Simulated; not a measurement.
# Molecular dynamics, with input and output: CH$_{7}$GeNSe (part 1 of 3)

System: CH$_{7}$GeNSe.
Method: RKS PBE/def2-SVP.

It belongs to a series of runs on one base structure; here: dynamics from the highest image of the converged band. Figures and captions count atoms from 1; the log counts them from 0 in places.

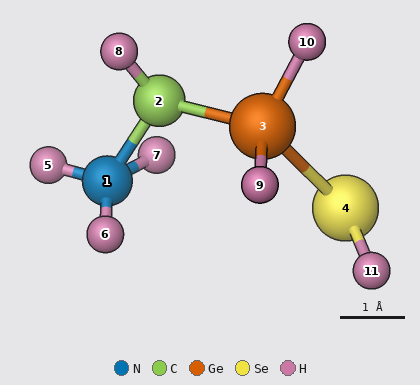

Fig. 1: The structure as given in the input (ball-and-stick view, seen at a tilt; atoms are numbered from 1 in the order of the input). Sticks mark near contacts. Bond lengths as drawn: C–Ge 1.91 Å, C–H 1.11 Å, C–N 1.57 Å, Ge–H 1.55 to 1.57 Å, Ge–Se 2.41 Å, H–N 1.02 to 1.15 Å and H–Se 1.49 Å.

Input
```yaml
crystal:
  periodic: [false, false, false]
  atoms:
    - { symbol: "N", position_ang: [-1.321973, 1.042192, -0.150438] }
    - { symbol: C, position_ang: [0.170585, 0.950296, -0.612509] }
    - { symbol: Ge, position_ang: [1.143944, -0.477182, 0.207259] }
    - { symbol: Se, position_ang: [0.008624, -2.499884, -0.451318] }
    - { symbol: H, position_ang: [-1.771857, 1.898691, -0.488736] }
    - { symbol: H, position_ang: [-1.600994, 0.82489, 0.826712] }
    - { symbol: H, position_ang: [-1.07338, 0.386116, -1.059831] }
    - { symbol: H, position_ang: [0.671313, 1.936868, -0.615653] }
    - { symbol: H, position_ang: [1.170165, -0.586628, 1.777601] }
    - { symbol: H, position_ang: [2.601945, -0.448154, -0.325999] }
    - { symbol: H, position_ang: [0.066929, -3.084107, 0.913413] }
basis:
  gaussian: { orbitals: def2-SVP }
hamiltonian:
  xc: pbe
md:
  timestep: 0.5
  n_steps: 200
  ensemble: nve
  temperature: 300.0
  initial_velocities: maxwell_boltzmann
  seed: 12234
```

Launch command:
```bash
dft run input.yaml --threads 2 --pin off --max-ram 3072MiB --backend cpu --events-out ev --progress --plain --runs-dir out
```

What the program printed
```
Engine: dft, x86_64-unknown-linux-gnu
Functional definition: PBE
  parameter kappa = 0.804
  parameter beta = 0.06672455060314922
  exchange = pbe_x(kappa = kappa, mu = beta*pi^2/3)
  correlation = pbe_c(beta = beta)
1433 factors; their error is unknown
mean field evaluation 1: about -124459.1532 eV, gradient 6.0e1 eV
mean field evaluation 2: about -124414.9596 eV, gradient 1.2e2 eV
mean field evaluation 4: about -124467.1793 eV, gradient 1.1e1 eV
mean field evaluation 8: about -124467.4558 eV, gradient 1.6e-1 eV
mean field evaluation 16: about -124467.2935 eV, gradient 3.5e-3 eV
mean field -124467.29351141 eV, -4574.0886695827 hartree, gradient 2.8e-5 eV, S^2 0.000000; 0 other end points of the search recorded, 0 dependent functions left out
the calculation of the forces begins
reference -124467.29354756 eV, -4574.0886709110 hartree; 43, 43 occupied and 84, 84 virtual orbitals, 1433 factors
md step     0: t =     0.00 fs  T =   300.0 K  F+E_penalty+E_count = -124467.29351141 eV  E_kin = 0.349002 eV  conserved = -124466.94450942 eV  (30 SCF iters)
these checks for a lower state are left out or cut short: starts, cluster_reference, orbital_swaps, neighbouring_geometries, increment
1433 factors; their error is unknown
mean field -124467.29116431 eV, -4574.0885833284 hartree, gradient 2.5e-5 eV, S^2 0.000000; 0 other end points of the search recorded, 0 dependent functions left out
the calculation of the forces begins
reference -124467.29120044 eV, -4574.0885846560 hartree; 43, 43 occupied and 84, 84 virtual orbitals, 1433 factors
md step     1: t =     0.50 fs  T =   298.0 K  F+E_penalty+E_count = -124467.29116431 eV  E_kin = 0.346685 eV  conserved = -124466.94447936 eV  (31 SCF iters)
[... from here on the SCF iterations and repeated set-up lines of each step are left out, up to the last step ...]
md step     2: t =     1.00 fs  T =   292.3 K  F+E_penalty+E_count = -124467.28443926 eV  E_kin = 0.340045 eV  conserved = -124466.94439457 eV  (32 SCF iters)
md step     3: t =     1.50 fs  T =   284.0 K  F+E_penalty+E_count = -124467.27466483 eV  E_kin = 0.330386 eV  conserved = -124466.94427874 eV  (32 SCF iters)
md step     4: t =     2.00 fs  T =   274.6 K  F+E_penalty+E_count = -124467.26366129 eV  E_kin = 0.319499 eV  conserved = -124466.94416211 eV  (31 SCF iters)
md step     5: t =     2.50 fs  T =   265.8 K  F+E_penalty+E_count = -124467.25326776 eV  E_kin = 0.309196 eV  conserved = -124466.94407203 eV  (32 SCF iters)
md step     6: t =     3.00 fs  T =   258.6 K  F+E_penalty+E_count = -124467.24491627 eV  E_kin = 0.300893 eV  conserved = -124466.94402366 eV  (32 SCF iters)
md step     7: t =     3.50 fs  T =   253.9 K  F+E_penalty+E_count = -124467.23939764 eV  E_kin = 0.295382 eV  conserved = -124466.94401588 eV  (31 SCF iters)
md step     8: t =     4.00 fs  T =   251.7 K  F+E_penalty+E_count = -124467.23687412 eV  E_kin = 0.292839 eV  conserved = -124466.94403536 eV  (31 SCF iters)
md step     9: t =     4.50 fs  T =   251.9 K  F+E_penalty+E_count = -124467.23708519 eV  E_kin = 0.293020 eV  conserved = -124466.94406537 eV  (31 SCF iters)
md step    10: t =     5.00 fs  T =   254.0 K  F+E_penalty+E_count = -124467.23962740 eV  E_kin = 0.295538 eV  conserved = -124466.94408950 eV  (30 SCF iters)
md step    11: t =     5.50 fs  T =   258.0 K  F+E_penalty+E_count = -124467.24421273 eV  E_kin = 0.300114 eV  conserved = -124466.94409832 eV  (30 SCF iters)
md step    12: t =     6.00 fs  T =   263.7 K  F+E_penalty+E_count = -124467.25083314 eV  E_kin = 0.306746 eV  conserved = -124466.94408665 eV  (31 SCF iters)
md step    13: t =     6.50 fs  T =   271.4 K  F+E_penalty+E_count = -124467.25983063 eV  E_kin = 0.315775 eV  conserved = -124466.94405596 eV  (31 SCF iters)
md step    14: t =     7.00 fs  T =   281.8 K  F+E_penalty+E_count = -124467.27186792 eV  E_kin = 0.327855 eV  conserved = -124466.94401275 eV  (31 SCF iters)
md step    15: t =     7.50 fs  T =   295.6 K  F+E_penalty+E_count = -124467.28781181 eV  E_kin = 0.343843 eV  conserved = -124466.94396871 eV  (31 SCF iters)
md step    16: t =     8.00 fs  T =   313.4 K  F+E_penalty+E_count = -124467.30853236 eV  E_kin = 0.364592 eV  conserved = -124466.94394057 eV  (31 SCF iters)
md step    17: t =     8.50 fs  T =   335.8 K  F+E_penalty+E_count = -124467.33463347 eV  E_kin = 0.390687 eV  conserved = -124466.94394649 eV  (31 SCF iters)
md step    18: t =     9.00 fs  T =   362.9 K  F+E_penalty+E_count = -124467.36617025 eV  E_kin = 0.422168 eV  conserved = -124466.94400225 eV  (31 SCF iters)
md step    19: t =     9.50 fs  T =   394.0 K  F+E_penalty+E_count = -124467.40244225 eV  E_kin = 0.458331 eV  conserved = -124466.94411111 eV  (31 SCF iters)
md step    20: t =    10.00 fs  T =   427.8 K  F+E_penalty+E_count = -124467.44198566 eV  E_kin = 0.497725 eV  conserved = -124466.94426092 eV  (31 SCF iters)
md step    21: t =    10.50 fs  T =   462.8 K  F+E_penalty+E_count = -124467.48281107 eV  E_kin = 0.538387 eV  conserved = -124466.94442382 eV  (31 SCF iters)
md step    22: t =    11.00 fs  T =   497.1 K  F+E_penalty+E_count = -124467.52282846 eV  E_kin = 0.578254 eV  conserved = -124466.94457457 eV  (30 SCF iters)
md step    23: t =    11.50 fs  T =   529.1 K  F+E_penalty+E_count = -124467.56024700 eV  E_kin = 0.615549 eV  conserved = -124466.94469842 eV  (30 SCF iters)
md step    24: t =    12.00 fs  T =   557.9 K  F+E_penalty+E_count = -124467.59378122 eV  E_kin = 0.648985 eV  conserved = -124466.94479574 eV  (31 SCF iters)
md step    25: t =    12.50 fs  T =   582.6 K  F+E_penalty+E_count = -124467.62261098 eV  E_kin = 0.677735 eV  conserved = -124466.94487570 eV  (30 SCF iters)
md step    26: t =    13.00 fs  T =   602.8 K  F+E_penalty+E_count = -124467.64620402 eV  E_kin = 0.701259 eV  conserved = -124466.94494526 eV  (31 SCF iters)
md step    27: t =    13.50 fs  T =   618.2 K  F+E_penalty+E_count = -124467.66416421 eV  E_kin = 0.719160 eV  conserved = -124466.94500391 eV  (31 SCF iters)
md step    28: t =    14.00 fs  T =   628.5 K  F+E_penalty+E_count = -124467.67619933 eV  E_kin = 0.731155 eV  conserved = -124466.94504428 eV  (30 SCF iters)
md step    29: t =    14.50 fs  T =   633.6 K  F+E_penalty+E_count = -124467.68219840 eV  E_kin = 0.737140 eV  conserved = -124466.94505818 eV  (30 SCF iters)
md step    30: t =    15.00 fs  T =   633.8 K  F+E_penalty+E_count = -124467.68233776 eV  E_kin = 0.737296 eV  conserved = -124466.94504155 eV  (31 SCF iters)
md step    31: t =    15.50 fs  T =   629.3 K  F+E_penalty+E_count = -124467.67714270 eV  E_kin = 0.732147 eV  conserved = -124466.94499526 eV  (31 SCF iters)
md step    32: t =    16.00 fs  T =   621.1 K  F+E_penalty+E_count = -124467.66747606 eV  E_kin = 0.722551 eV  conserved = -124466.94492537 eV  (31 SCF iters)
md step    33: t =    16.50 fs  T =   610.0 K  F+E_penalty+E_count = -124467.65445595 eV  E_kin = 0.709614 eV  conserved = -124466.94484208 eV  (31 SCF iters)
md step    34: t =    17.00 fs  T =   597.0 K  F+E_penalty+E_count = -124467.63932188 eV  E_kin = 0.694567 eV  conserved = -124466.94475451 eV  (31 SCF iters)
md step    35: t =    17.50 fs  T =   583.3 K  F+E_penalty+E_count = -124467.62329247 eV  E_kin = 0.678617 eV  conserved = -124466.94467587 eV  (31 SCF iters)
md step    36: t =    18.00 fs  T =   569.7 K  F+E_penalty+E_count = -124467.60741812 eV  E_kin = 0.662806 eV  conserved = -124466.94461230 eV  (30 SCF iters)
md step    37: t =    18.50 fs  T =   557.0 K  F+E_penalty+E_count = -124467.59249447 eV  E_kin = 0.647928 eV  conserved = -124466.94456667 eV  (30 SCF iters)
md step    38: t =    19.00 fs  T =   545.4 K  F+E_penalty+E_count = -124467.57904802 eV  E_kin = 0.634513 eV  conserved = -124466.94453550 eV  (31 SCF iters)
md step    39: t =    19.50 fs  T =   535.4 K  F+E_penalty+E_count = -124467.56741582 eV  E_kin = 0.622905 eV  conserved = -124466.94451088 eV  (30 SCF iters)
md step    40: t =    20.00 fs  T =   527.3 K  F+E_penalty+E_count = -124467.55788123 eV  E_kin = 0.613395 eV  conserved = -124466.94448599 eV  (31 SCF iters)
md step    41: t =    20.50 fs  T =   521.2 K  F+E_penalty+E_count = -124467.55077877 eV  E_kin = 0.606315 eV  conserved = -124466.94446372 eV  (31 SCF iters)
md step    42: t =    21.00 fs  T =   517.5 K  F+E_penalty+E_count = -124467.54645815 eV  E_kin = 0.602002 eV  conserved = -124466.94445593 eV  (31 SCF iters)
md step    43: t =    21.50 fs  T =   516.3 K  F+E_penalty+E_count = -124467.54508219 eV  E_kin = 0.600601 eV  conserved = -124466.94448131 eV  (31 SCF iters)
md step    44: t =    22.00 fs  T =   517.3 K  F+E_penalty+E_count = -124467.54633048 eV  E_kin = 0.601777 eV  conserved = -124466.94455314 eV  (31 SCF iters)
md step    45: t =    22.50 fs  T =   519.6 K  F+E_penalty+E_count = -124467.54918959 eV  E_kin = 0.604523 eV  conserved = -124466.94466709 eV  (31 SCF iters)
md step    46: t =    23.00 fs  T =   521.9 K  F+E_penalty+E_count = -124467.55200057 eV  E_kin = 0.607200 eV  conserved = -124466.94480088 eV  (31 SCF iters)
md step    47: t =    23.50 fs  T =   522.5 K  F+E_penalty+E_count = -124467.55279498 eV  E_kin = 0.607874 eV  conserved = -124466.94492133 eV  (31 SCF iters)
md step    48: t =    24.00 fs  T =   519.9 K  F+E_penalty+E_count = -124467.54979911 eV  E_kin = 0.604800 eV  conserved = -124466.94499924 eV  (31 SCF iters)
md step    49: t =    24.50 fs  T =   513.1 K  F+E_penalty+E_count = -124467.54188768 eV  E_kin = 0.596868 eV  conserved = -124466.94502008 eV  (31 SCF iters)
md step    50: t =    25.00 fs  T =   501.9 K  F+E_penalty+E_count = -124467.52881473 eV  E_kin = 0.583828 eV  conserved = -124466.94498701 eV  (31 SCF iters)
md step    51: t =    25.50 fs  T =   486.8 K  F+E_penalty+E_count = -124467.51117325 eV  E_kin = 0.566257 eV  conserved = -124466.94491593 eV  (31 SCF iters)
md step    52: t =    26.00 fs  T =   468.8 K  F+E_penalty+E_count = -124467.49016043 eV  E_kin = 0.545336 eV  conserved = -124466.94482481 eV  (31 SCF iters)
md step    53: t =    26.50 fs  T =   449.2 K  F+E_penalty+E_count = -124467.46729546 eV  E_kin = 0.522568 eV  conserved = -124466.94472793 eV  (31 SCF iters)
md step    54: t =    27.00 fs  T =   429.4 K  F+E_penalty+E_count = -124467.44420386 eV  E_kin = 0.499574 eV  conserved = -124466.94462986 eV  (31 SCF iters)
md step    55: t =    27.50 fs  T =   410.9 K  F+E_penalty+E_count = -124467.42252862 eV  E_kin = 0.477998 eV  conserved = -124466.94453064 eV  (31 SCF iters)
md step    56: t =    28.00 fs  T =   395.0 K  F+E_penalty+E_count = -124467.40391948 eV  E_kin = 0.459491 eV  conserved = -124466.94442845 eV  (31 SCF iters)
md step    57: t =    28.50 fs  T =   383.1 K  F+E_penalty+E_count = -124467.39002183 eV  E_kin = 0.445691 eV  conserved = -124466.94433071 eV  (31 SCF iters)
md step    58: t =    29.00 fs  T =   376.6 K  F+E_penalty+E_count = -124467.38236060 eV  E_kin = 0.438108 eV  conserved = -124466.94425283 eV  (31 SCF iters)
md step    59: t =    29.50 fs  T =   376.4 K  F+E_penalty+E_count = -124467.38211343 eV  E_kin = 0.437903 eV  conserved = -124466.94421062 eV  (31 SCF iters)
md step    60: t =    30.00 fs  T =   383.1 K  F+E_penalty+E_count = -124467.38986365 eV  E_kin = 0.445649 eV  conserved = -124466.94421438 eV  (31 SCF iters)
md step    61: t =    30.50 fs  T =   396.4 K  F+E_penalty+E_count = -124467.40546079 eV  E_kin = 0.461200 eV  conserved = -124466.94426099 eV  (31 SCF iters)
md step    62: t =    31.00 fs  T =   415.8 K  F+E_penalty+E_count = -124467.42808245 eV  E_kin = 0.483746 eV  conserved = -124466.94433666 eV  (31 SCF iters)
md step    63: t =    31.50 fs  T =   440.1 K  F+E_penalty+E_count = -124467.45645391 eV  E_kin = 0.512027 eV  conserved = -124466.94442651 eV  (31 SCF iters)
md step    64: t =    32.00 fs  T =   468.1 K  F+E_penalty+E_count = -124467.48908543 eV  E_kin = 0.544562 eV  conserved = -124466.94452345 eV  (31 SCF iters)
md step    65: t =    32.50 fs  T =   498.4 K  F+E_penalty+E_count = -124467.52440190 eV  E_kin = 0.579775 eV  conserved = -124466.94462726 eV  (30 SCF iters)
md step    66: t =    33.00 fs  T =   529.5 K  F+E_penalty+E_count = -124467.56076317 eV  E_kin = 0.616025 eV  conserved = -124466.94473799 eV  (31 SCF iters)
md step    67: t =    33.50 fs  T =   560.1 K  F+E_penalty+E_count = -124467.59647812 eV  E_kin = 0.651630 eV  conserved = -124466.94484851 eV  (31 SCF iters)
md step    68: t =    34.00 fs  T =   588.8 K  F+E_penalty+E_count = -124467.62991902 eV  E_kin = 0.684977 eV  conserved = -124466.94494244 eV  (31 SCF iters)
md step    69: t =    34.50 fs  T =   614.4 K  F+E_penalty+E_count = -124467.65974541 eV  E_kin = 0.714742 eV  conserved = -124466.94500380 eV  (31 SCF iters)
md step    70: t =    35.00 fs  T =   636.2 K  F+E_penalty+E_count = -124467.68511780 eV  E_kin = 0.740089 eV  conserved = -124466.94502833 eV  (31 SCF iters)
md step    71: t =    35.50 fs  T =   653.9 K  F+E_penalty+E_count = -124467.70575224 eV  E_kin = 0.760728 eV  conserved = -124466.94502404 eV  (31 SCF iters)
md step    72: t =    36.00 fs  T =   667.7 K  F+E_penalty+E_count = -124467.72176576 eV  E_kin = 0.776753 eV  conserved = -124466.94501310 eV  (31 SCF iters)
md step    73: t =    36.50 fs  T =   677.6 K  F+E_penalty+E_count = -124467.73334641 eV  E_kin = 0.788329 eV  conserved = -124466.94501729 eV  (31 SCF iters)
md step    74: t =    37.00 fs  T =   683.7 K  F+E_penalty+E_count = -124467.74039908 eV  E_kin = 0.795347 eV  conserved = -124466.94505245 eV  (31 SCF iters)
md step    75: t =    37.50 fs  T =   685.2 K  F+E_penalty+E_count = -124467.74229353 eV  E_kin = 0.797170 eV  conserved = -124466.94512342 eV  (31 SCF iters)
md step    76: t =    38.00 fs  T =   681.3 K  F+E_penalty+E_count = -124467.73780680 eV  E_kin = 0.792589 eV  conserved = -124466.94521824 eV  (31 SCF iters)
md step    77: t =    38.50 fs  T =   670.5 K  F+E_penalty+E_count = -124467.72530903 eV  E_kin = 0.779996 eV  conserved = -124466.94531318 eV  (31 SCF iters)
md step    78: t =    39.00 fs  T =   651.4 K  F+E_penalty+E_count = -124467.70316119 eV  E_kin = 0.757788 eV  conserved = -124466.94537352 eV  (31 SCF iters)
md step    79: t =    39.50 fs  T =   623.1 K  F+E_penalty+E_count = -124467.67027312 eV  E_kin = 0.724910 eV  conserved = -124466.94536269 eV  (31 SCF iters)
md step    80: t =    40.00 fs  T =   585.8 K  F+E_penalty+E_count = -124467.62669831 eV  E_kin = 0.681448 eV  conserved = -124466.94525048 eV  (31 SCF iters)
md step    81: t =    40.50 fs  T =   540.8 K  F+E_penalty+E_count = -124467.57410986 eV  E_kin = 0.629083 eV  conserved = -124466.94502639 eV  (32 SCF iters)
md step    82: t =    41.00 fs  T =   491.0 K  F+E_penalty+E_count = -124467.51595981 eV  E_kin = 0.571250 eV  conserved = -124466.94470971 eV  (30 SCF iters)
md step    83: t =    41.50 fs  T =   440.8 K  F+E_penalty+E_count = -124467.45716246 eV  E_kin = 0.512810 eV  conserved = -124466.94435258 eV  (30 SCF iters)
md step    84: t =    42.00 fs  T =   394.8 K  F+E_penalty+E_count = -124467.40326418 eV  E_kin = 0.459234 eV  conserved = -124466.94403041 eV  (31 SCF iters)
md step    85: t =    42.50 fs  T =   357.1 K  F+E_penalty+E_count = -124467.35926794 eV  E_kin = 0.415452 eV  conserved = -124466.94381639 eV  (30 SCF iters)
md step    86: t =    43.00 fs  T =   330.7 K  F+E_penalty+E_count = -124467.32849404 eV  E_kin = 0.384741 eV  conserved = -124466.94375349 eV  (32 SCF iters)
md step    87: t =    43.50 fs  T =   316.4 K  F+E_penalty+E_count = -124467.31191426 eV  E_kin = 0.368078 eV  conserved = -124466.94383632 eV  (32 SCF iters)
md step    88: t =    44.00 fs  T =   313.1 K  F+E_penalty+E_count = -124467.30823226 eV  E_kin = 0.364217 eV  conserved = -124466.94401500 eV  (32 SCF iters)
md step    89: t =    44.50 fs  T =   318.4 K  F+E_penalty+E_count = -124467.31464868 eV  E_kin = 0.370429 eV  conserved = -124466.94421952 eV  (32 SCF iters)
```

Cost: the PBE/def2-SVP dynamics run behind this (11 atoms in its input) took 8.4 min of wall time on 2 threads of Intel Xeon Platinum 8259CL (Skylake/Cascade Lake), with a peak memory of 0.21 GiB. The host was shared, and the program was a development build.
